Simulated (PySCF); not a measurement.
## GaH₅S: single-point calculation

The run: single-point calculation of GaH₅S. Method and program: CCSD(T)/cc-pVDZ, RHF (PySCF 2.14.0).

The geometry comes from this level: PBE0-D4/def2-TZVP.

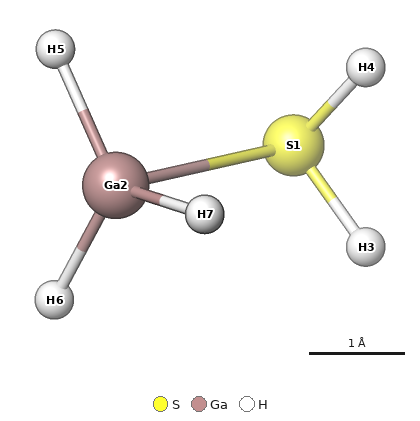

Figure 1. The structure as given in the input (ball-and-stick view, seen at a tilt; atoms are numbered from 1 in the order of the input). Sticks mark near contacts. Bond lengths as drawn: Ga–H 1.57 to 1.58 Å, Ga–S 2.60 Å and H–S 1.34 Å.

### Key numbers

```json
{"quantity": "outcome", "value": "converged"}
{"quantity": "total energy", "value": "−2323.933727 hartree"}
{"quantity": "SCF energy", "value": "−2323.630952 hartree"}
{"quantity": "correlation energy", "value": "−0.302774 hartree"}
{"quantity": "(T) correction", "value": "−0.007330 hartree"}
{"quantity": "basis functions", "value": "70"}
{"quantity": "T1 diagnostic", "value": "0.008"}
{"quantity": "HOMO of the SCF reference", "value": "−10.92 eV"}
{"quantity": "LUMO of the SCF reference", "value": "2.69 eV"}
{"quantity": "hardware", "value": "1 thread of Arm Neoverse V2, 24 GiB of memory available, shared host"}
{"quantity": "wall time", "value": "7.5 s"}
{"quantity": "peak memory", "value": "0.21 GiB"}
```

### The input (run.py)
```python
from pyscf import gto, scf, cc

mol = gto.M(
    atom='''
S       -0.794500      -1.301600       0.079900
Ga       0.181600       1.099400      -0.113700
H       -0.081600      -1.698200       1.147200
H        0.042100      -1.903600      -0.781700
H       -0.401300       1.363700      -1.552200
H       -0.587500       1.657800       1.141400
H        1.702400       0.714400       0.033400
''',
    verbose=3,
    max_memory=1860,
    basis='cc-pvdz',
    charge=0,
)

myscf = scf.RHF(mol)
myscf.conv_tol = 1e-10
myscf.kernel()

mycc = cc.CCSD(myscf, frozen=14)
mycc.kernel()
e_t = mycc.ccsd_t()
e_tot = mycc.e_tot + e_t
print('Final energy', e_tot)
```

Command:
```bash
OMP_NUM_THREADS=1 python run.py
```

### Output
```
converged SCF energy = -2323.63095209479
E(CCSD) = -2323.926396256606  E_corr = -0.295444161817966
CCSD(T) correction = -0.0073303207451503
Final energy -2323.9337265773506
```

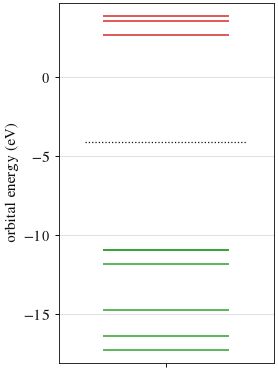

Figure 2. Orbital energies near the frontier (SCF reference); the dotted line parts filled from empty levels, and levels within 0.02 eV of each other stand side by side. Highest filled −10.92 eV, lowest empty 2.69 eV, 13.61 eV apart.
